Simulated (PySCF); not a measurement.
Input

```
{"job": {"kind": "inter", "xc": "wB97M-D3(BJ)", "basis": "def2-TZVPD", "pairs": false}, "charge": -1, "multiplicity": 1, "parts": [{"atoms": "0-4", "charge": 0, "multiplicity": 1}, {"atoms": "5-6", "charge": -1, "multiplicity": 1}]}
Si     0.417045     0.120882    -0.048261
F     -0.834034    -1.010335     0.211939
H     -0.227357     1.155727     0.813246
H      0.197981     0.151158    -1.524372
H      1.459727    -0.778766     0.527948
C      2.727983     2.198563    -0.516861
N      1.869677     1.428095    -0.346570
```

Run with:

```sh
OMP_NUM_THREADS=1 python cluster_run.py task.json out
```

Geometry: PBE0-D3(BJ)/def2-TZVPD.

Theory: PySCF, wB97M-D3(BJ)/def2-TZVPD, SCF density, gas phase.

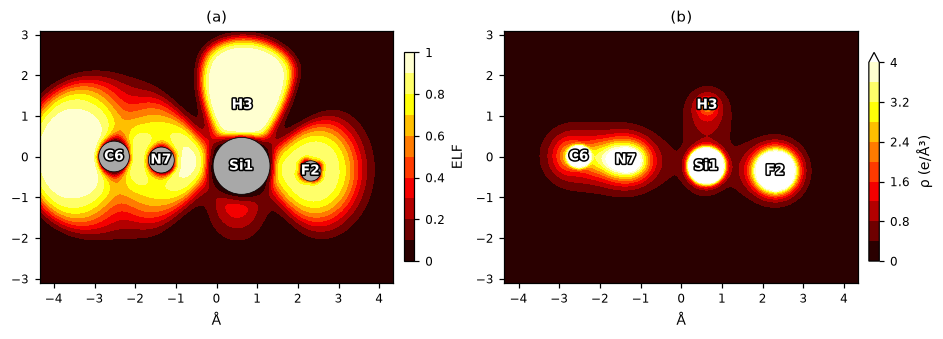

CH₃FNSi (charge −1). (a) ELF; (b) total electron density on the plane of atoms F2, Si1 and H3. Grey discs cover the atomic cores in the ELF map.

**What does the map show?**

Atoms in the plane: Si, F, H, C and N.
C–N (1.17 Å): the density is about 3.6 e/Å³ at the midpoint; the ELF peaks at about 0.90 between the atoms; a multiple bond.
Si–F (1.71 Å): ρ is about 0.9 e/Å³ halfway; the ELF peaks at about 0.85 in the valence shell of F, 0.5 Å from its nucleus, and is about 0.55 at the midpoint.
Si–N (1.98 Å): ρ is about 0.61 e/Å³ halfway; the ELF peaks at about 0.95 between the atoms: a polar covalent bond.
Si–H (1.49 Å): the density is about 0.79 e/Å³ at the midpoint; the ELF climbs to about 1 towards the hydrogen, as it does in any bond to H.
The ELF also peaks beside F2 and C6, away from the bonds: lone-pair regions.

The PySCF run behind this (7 atoms in its input) needed 17 s on one thread of AMD EPYC 9R45, with a peak memory of 0.83 GiB. The host was shared with other jobs, which can slow a run.
